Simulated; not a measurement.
# Which axis? Three views of MgSnO₃

MgSnO₃ (space group P4/mbm, No. 127); a = 5.489 Å and c = 3.926 Å. The picture shows the structure after relaxing cell and atoms with PBEsol.

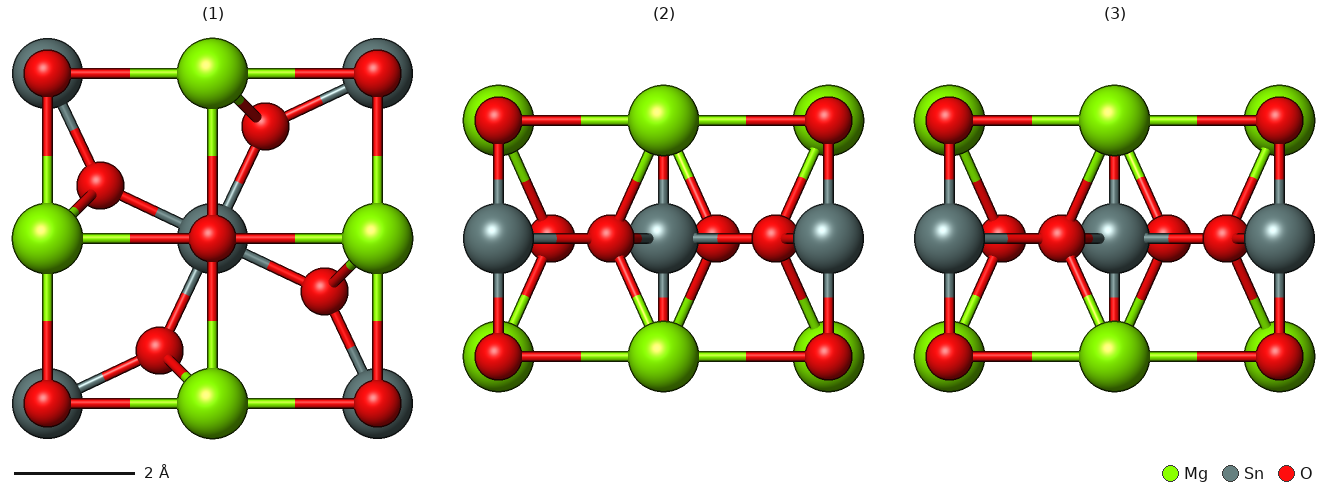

## Read from the plot

1. Which panel looks down c?

## Answers

1. Panel (1). Down c the outline of a tetragonal cell is a square, 5.49 Å on a side. The other two show rectangles of 5.49 by 3.93 Å.

Atoms that lie behind one another merge in such a view: the 27 balls drawn show at 13 places down a, 13 places down b and 13 places down c.

This arrangement was built for the calculation; it isn't taken from a measured crystal.

Measured cost: 6 s on 8 threads of Arm Neoverse V2, shared host (cell relaxation, PBEsol, MgSnO3, 10 atoms, k-mesh 6×6×6, cutoff 420 eV).
